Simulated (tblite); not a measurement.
**C₅H₁₀ClOSi: frequency calculation**

The run: frequency calculation of C₅H₁₀ClOSi, multiplicity 2. Method and program: GFN2-xTB harmonic vibrations, gas phase (tblite 0.8.0).

It belongs to a series of runs on one base structure; here: H added to sp2 C.

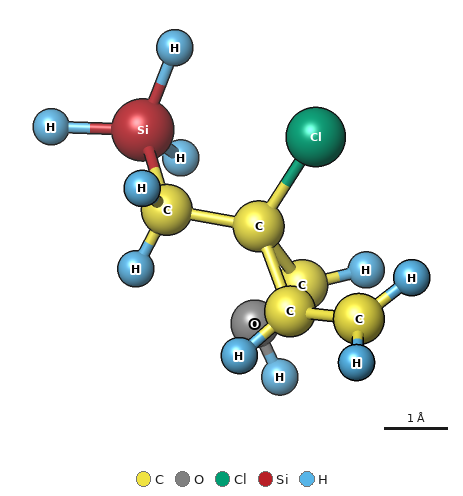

**Figure 1.** The input geometry (ball-and-stick view, seen at a tilt).

## The input
```
{"job": {"kind": "ir", "xc": "GFN2-xTB", "basis": "xTB"}, "charge": 0, "multiplicity": 2}
C      2.238979     1.448329     0.887603
C      1.427906     0.322314     0.577487
C      0.926719     0.050475    -0.858000
O      0.896631    -1.253112    -1.326260
C     -0.067010     0.432054     0.176694
Cl    -0.724774     2.054254     0.042559
C     -1.058721    -0.558550     0.696472
Si    -2.561098    -0.757741    -0.472426
H      2.102672     2.379937     0.374534
H      2.943584     1.403229     1.693109
H      1.633867    -0.578467     1.145339
H      1.194462     0.802034    -1.597180
H      1.778243    -1.506860    -1.623729
H     -1.388133    -0.251787     1.690950
H     -0.558580    -1.521586     0.797678
H     -2.083532    -1.088262    -1.811191
H     -3.368173    -1.848078     0.081405
H     -3.341803     0.478135    -0.486703
```

The first line tells a small driver script what to run in tblite; the rest is the geometry in Å.

Hardware: 1 CPU thread, shared host.

Launch command:
```bash
OMP_NUM_THREADS=1 python <driver script> task.json out
```

## What the program printed
```
mode    cm-1     km/mol
  1      39.4      0.48
  2      89.1      0.23
  3     123.3      0.60
  4     170.4      1.70
  5     203.4      3.70
  6     226.5      6.15
  7     243.3     20.66
  8     258.3     24.63
  9     295.1    102.12
 10     319.7      3.82
 11     330.3      6.18
 12     459.3     18.71
 13     488.3      5.22
 14     513.1     20.93
 15     526.3     35.58
 16     549.0     37.61
 17     661.6     21.03
 18     735.6      3.17
 19     754.4      9.17
 20     770.3    143.64
 21     775.1    299.24
 22     793.6    319.38
 23     818.0     90.76
 24     855.2     25.50
 25     943.7     37.59
 26     975.4     10.55
 27    1024.8      8.43
 28    1096.7     11.44
 29    1145.2     71.59
 30    1157.9     17.32
 31    1209.5     55.51
 32    1215.4     53.31
 33    1230.8     53.83
 34    1277.2     24.36
 35    1292.8      1.85
 36    1404.4     10.08
 37    1417.2      1.21
 38    1449.3      3.12
 39    2253.2    362.08
 40    2284.5    229.45
 41    2307.8    223.32
 42    2971.4     28.16
 43    2981.9     22.35
 44    2996.3     15.31
 45    3036.3     25.10
 46    3145.3      9.19
 47    3187.1     33.47
 48    3520.0     12.21
```

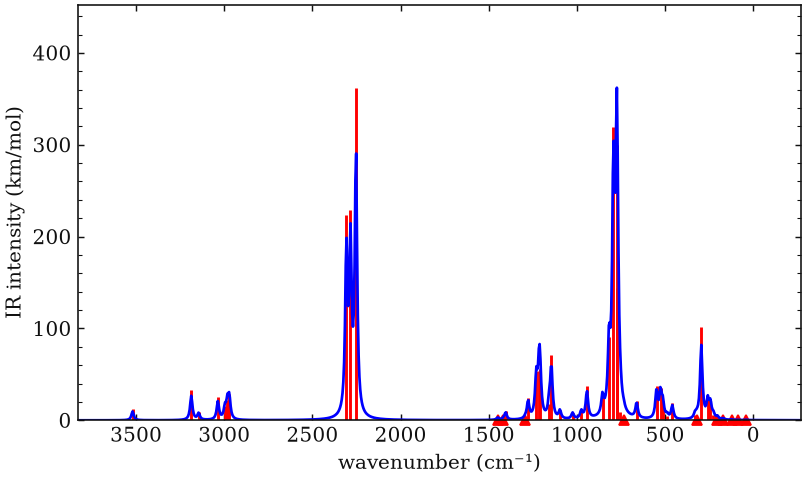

**Figure 2.** Harmonic infrared spectrum, unscaled: sticks (degenerate modes added up, dark ones marked on the axis) with a Lorentzian envelope of 16 cm⁻¹ full width, scaled to the tallest stick. 48 modes from 39 to 3520 cm⁻¹, none imaginary. The strongest line is at 2253 cm⁻¹ (362 km/mol).

## Results in brief

| quantity | value |
| --- | --- |
| outcome | converged |
| total energy | −708.8764 eV |
| zero-point energy | 80.8040 kcal/mol |
| wall time | 0.62 s |
| peak memory | 0.18 GiB |

Hardware used: one thread of Arm Neoverse V2. The machine was shared with other jobs.
